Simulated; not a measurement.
# Ta$_{2}$Re: single-point calculation

Ta$_{2}$Re (3 atoms in the cell), computed with DFT, PBE, plane waves, PAW.

The structure was made by swapping elements on the sites of another compound; it need not be a known phase. The run did not end well.

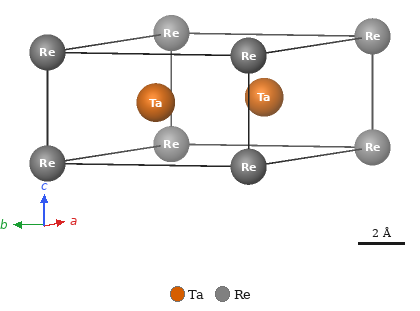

The structure (spheres-only view of the cell of the calculation, seen at an oblique angle).

What the run reported:

| quantity | value |
| --- | --- |
| outcome | stopped at the time limit |
| space group (tolerance 0.01 Å) | P6/mmm (191) |
| hardware | 1 thread of Arm Neoverse V1, 24 GiB of memory available, shared host |
| wall time | 68 s |
| peak memory | 1.3 GiB |

What went wrong:

The input was spoiled on purpose: a lattice typed in bohr (`crystal.lattice`). Numbers in bohr are read as ångström, so the cell is 1.89 times too large and the atoms hardly bond. The run was cut off by its time limit, so the output is incomplete.

Input:
```yaml
crystal:
  lattice:
    - [9.00884247, 0.0, 0.0]
    - [-4.50442124, 7.80188644, 0.0]
    - [0.0, 0.0, 4.96711513]
  atoms:
    - { symbol: Ta, position: [0.3333333333, 0.6666666667, 0.5] }
    - { symbol: Ta, position: [0.6666666667, 0.3333333333, 0.5] }
    - { symbol: Re, position: [0.0, 0.0, 0.0] }
basis:
  ecutwfc: 420
kpoints:
  mp_grid: { grid: [12, 12, 18] }
hamiltonian:
  xc: pbe
scf:
  occupations: { method: gaussian, width: 0.1 }
  max_iter: 50
output:
  forces: true
  eigenvalues: true
  stress: true
```

Launch command:
```bash
dft run input.yaml --threads 1 --pin off --max-ram 2560MiB --backend cpu --events-out ev --progress --plain --runs-dir out
```

Output:
```
band count auto-derived: 28, from the close of a first SCF at 25 (N_el = 41.0; filled up to band 21; 25 by the electrons, moments and atoms)
Engine: dft, aarch64-unknown-linux-gnu
Pseudopotentials: kind: paw
Pseudopotential: Ta, paw, valence charge 13, recommended cutoff 420 eV (normal), Ta.paw
Pseudopotential: Re, paw, valence charge 15, recommended cutoff 420 eV (normal), Re.paw
Functional definition: PBE
  parameter kappa = 0.804
  parameter beta = 0.06672455060314922
  exchange = pbe_x(kappa = kappa, mu = beta*pi^2/3)
  correlation = pbe_c(beta = beta)
Crystal: 3 atoms, lattice volume = 349.118 Å³
Basis set: ecut = 420 eV, 6821 PW (Γ), exchange–correlation on 128×128×72 points (8 copies of the dense FFT grid, shifted against one another)
Bands: 25, of which v1, the nominal top of the filled ones, is band 21 counted from 1 (20 counted from 0)
Symmetry: 24 space group operations
Space group: P6/mmm (ITA 191), of the structure as read, at distance tolerance 7.0e-5 Å
k-points: 190 of 2592
Non-local potential: Ta, projectors of the file, l = 0: 3, l = 1: 2, l = 2: 2, l = 3: 1
Non-local potential: Re, projectors of the file, l = 0: 3, l = 1: 2, l = 2: 2, l = 3: 1
PAW form: soft (Blöchl's): semilocal exchange-correlation on the pseudo side does not see the compensation charge
PAW one-centre angular grid: Ta, 590 points (default); XC on 64 Gauss nodes
PAW one-centre angular grid: Re, 590 points (default); XC on 64 Gauss nodes
Initial density: superposition of atomic densities (neutral atoms: chi_scale 0, normalization atom), corrected by the library's trained network
Initial wavefunctions: pseudopotential atomic-orbital guess
Functional: x = pbe(κ = 0.804, μ = 0.2195149727645171), c = pbe(β = 0.06672455060314922)
SCF iter   1: F=—  HF=-30709.726866 eV  |F-HF|=—  |Δ(HF+E_count)|=         —  Δρ=9.30e-2  dr2=1.57e2  ethr=1.77e-3  ⟨swp⟩=2.7  Hψ=14828  notcnv=0
preconditioner: auto → LDOS  [metal: Δε(μ)=0.003 eV  Ē_g=1.492 eV  σ=0.100 eV  W_gap=0.02  n_scr=44 (ndim 8)  ℏωp=8.2 eV  f_vac=0.269  D(μ)=16.33/eV (n_scr^D=154)  β→1.0]
SCF iter   2: F=—  HF=-30966.146957 eV  |F-HF|=—  |Δ(HF+E_count)|=    2.56e2  Δρ=2.50e-1  dr2=9.48e2  ethr=1.77e-3  ⟨swp⟩=5.8  Hψ=19316  notcnv=0  defer=31  recentre
SCF iter   3: F=—  HF=-30757.165452 eV  |F-HF|=—  |Δ(HF+E_count)|=    2.09e2  Δρ=1.34e-1  dr2=3.57e2  ethr=1.77e-3  ⟨swp⟩=6.1  Hψ=15529  notcnv=0  defer=11
SCF iter   4: F=—  HF=-30736.614691 eV  |F-HF|=—  |Δ(HF+E_count)|=    2.06e1  Δρ=1.28e-1  dr2=3.28e2  ethr=1.77e-3  ⟨swp⟩=4.4  Hψ=10108  notcnv=0  defer=1
SCF iter   5: F=—  HF=-30731.700190 eV  |F-HF|=—  |Δ(HF+E_count)|=    4.91e0  Δρ=1.26e-1  dr2=3.21e2  ethr=1.77e-3  ⟨swp⟩=2.3  Hψ=6708  notcnv=0  defer=1
SCF iter   6: F=—  HF=-30746.596762 eV  |F-HF|=—  |Δ(HF+E_count)|=    1.49e1  Δρ=1.30e-1  dr2=3.40e2  ethr=1.77e-3  ⟨swp⟩=3.3  Hψ=6833  notcnv=0  defer=3
SCF iter   7: F=—  HF=-30745.291171 eV  |F-HF|=—  |Δ(HF+E_count)|=    1.31e0  Δρ=1.30e-1  dr2=3.39e2  ethr=1.77e-3  ⟨swp⟩=1.1  Hψ=6347  notcnv=0
SCF iter   8: F=—  HF=-30747.877336 eV  |F-HF|=—  |Δ(HF+E_count)|=    2.59e0  Δρ=1.31e-1  dr2=3.42e2  ethr=1.77e-3  ⟨swp⟩=1.6  Hψ=4856  notcnv=0
```

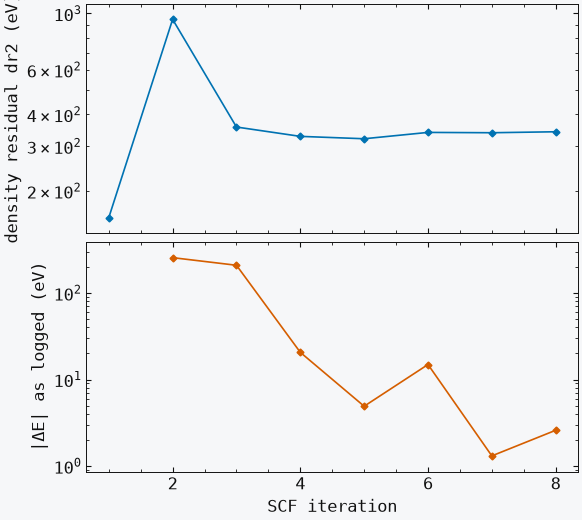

Convergence of the self-consistent field: density residual dr2 and size of the energy change against the SCF iteration. The run ended after 8 iterations.
